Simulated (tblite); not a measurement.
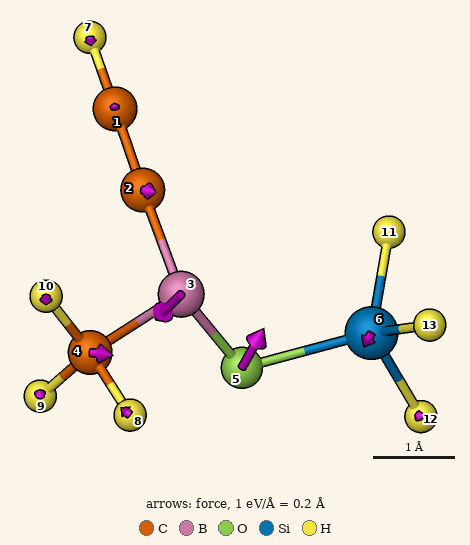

Starting geometry of C₃H₇BOSi with the computed forces as purple arrows. A ball-and-stick model, seen at a tilt.

All numbers below come from tblite, GFN2-xTB geometry optimisation, gas phase. 

> Is this structure relaxed? If not, where do the atoms go?

It isn't relaxed: the largest force vector, on B3, is 3.79 eV/Å. The final displacements follow the starting forces only in part (cosine between the two patterns 0.45). The largest move after the best rigid fit is that of O5, 0.75 Å. By element the largest moves are O 0.75 Å, H 0.45 Å, B 0.20 Å, Si 0.20 Å, C 0.17 Å. Among the contacts that change: B3–O5 1.465 → 1.326 Å, O5–Si6 1.686 → 1.608 Å, C4–H8 1.115 → 1.087 Å, C2–B3 1.555 → 1.530 Å. Among the angles between lasting bonds that change: B3–O5–Si6 113.6° → 158.1°, O5–Si6–H13 113.0° → 104.2°, H9–C4–H10 114.6° → 106.5°. Among other motions, groups turn about O5–Si6 by about 65°. Over 90 geometry steps the energy falls by 1.108 eV. Cost: 0.46 s on 1 thread of Arm Neoverse V1, with other jobs on the host.
